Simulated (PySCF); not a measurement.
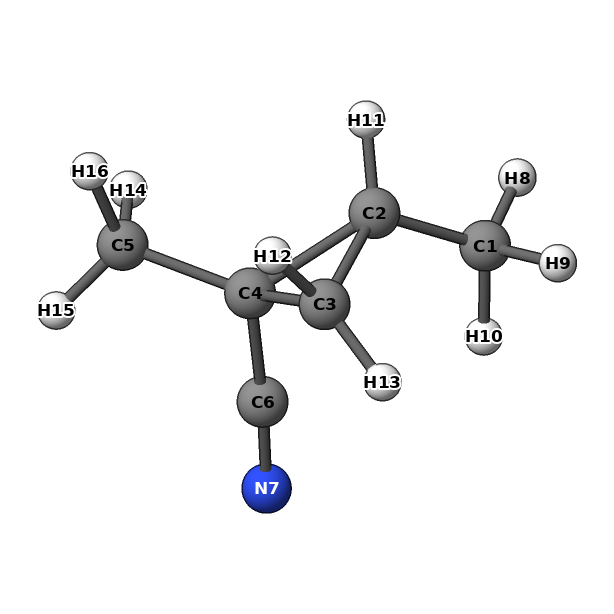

The questions are on isotropic NMR shieldings of the C atoms. Geometry: a frame of a GFN2-xTB molecular-dynamics simulation, not a minimum. Method: GIAO PBE0/pcSseg-1 NMR shielding, non-relativistic, gas phase (PySCF 2.14.0).

Which C atom is the most shielded (lowest chemical shift)?

Answer. C1, C2 (169.8 ppm).

Which C atom is the least shielded (highest chemical shift)?

Answer. C6 (53.8 ppm).

How wide is the range of C shifts?

Answer. 116.0 ppm.

List the isotropic NMR shieldings of the C atoms.

```
atom  σ (ppm)
  C1    169.8
  C2    169.8
  C3    160.6
  C4    160.9
  C5    166.5
  C6     53.8
```

Cost: the PBE0/pcSseg-1 NMR shielding run behind this (16 atoms in its input) took 58 s of wall time on one thread (processor not recorded).
